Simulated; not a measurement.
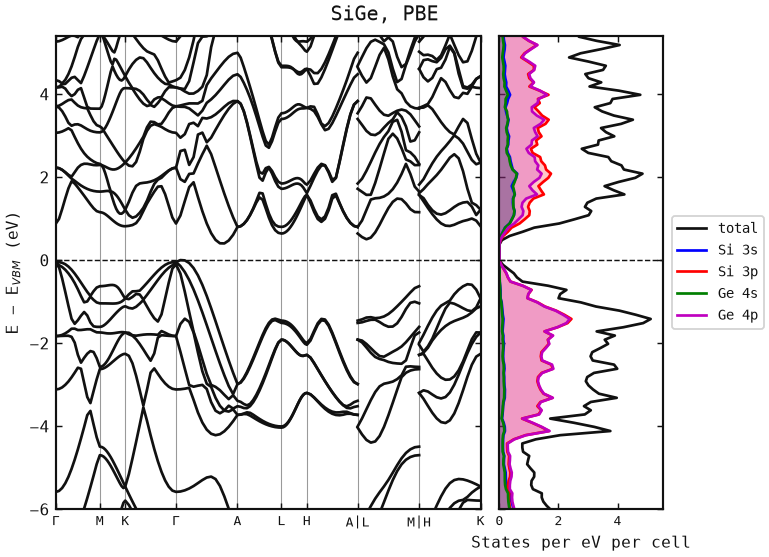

Band structure and density of states. Energies are counted from the top of the valence band. The partial curves are projected on Löwdin-orthogonalised atomic shells.

### What lattice type does the k path imply?

A hexagonal (primitive) lattice: the path Γ–M–K–Γ–A–L–H–A|L–M|H–K runs through the special points of its Brillouin zone.

System: SiGe, space group P3_221 (No. 154), 6 atoms in the cell.

```cif
data_structure
_symmetry_space_group_name_H-M 'P3_221'
_symmetry_Int_Tables_number 154
_cell_length_a 6.2206
_cell_length_b 6.2206
_cell_length_c 3.8529
_cell_angle_alpha 90.000
_cell_angle_beta 90.000
_cell_angle_gamma 120.000
_cell_volume 129.11
loop_
_atom_site_label
_atom_site_type_symbol
_atom_site_symmetry_multiplicity
_atom_site_Wyckoff_symbol
_atom_site_fract_x
_atom_site_fract_y
_atom_site_fract_z
_atom_site_occupancy
Si1 Si 3 a 0.61655 0.00000 0.66667 1
Ge1 Ge 3 b 0.37895 0.00000 0.16667 1
```

DFT PBE, scalar-relativistic, plane waves, PAW, no spin polarisation, 6×6×10 k mesh, Gaussian smearing of 0.02 eV.

### Is there a gap? Give its size, its kind and where the band edges lie.

The bands leave a gap. The gap along this path is 0.40 eV and indirect, from the valence-band top between Γ and A to the conduction-band bottom between Γ and A; the smallest direct gap is 0.93 eV, at Γ.

### How much do the top valence band and the lowest conduction band disperse along the path?

The top valence band spans 3.0 eV and the lowest conduction band 1.5 eV.

The structure is an invented one, so it need not be a known or stable phase.

The PBE single point behind this (6 atoms in its input) took 3.4 min of wall time on one thread of Intel Xeon at 2.7 GHz, with a peak memory of 0.73 GiB. Command: `dft run input.yaml --threads 1 --pin off --max-ram 2560MiB --backend cpu --events-out ev --progress --plain --runs-dir out`. The host was shared, so the time is rough. The program was a development build.
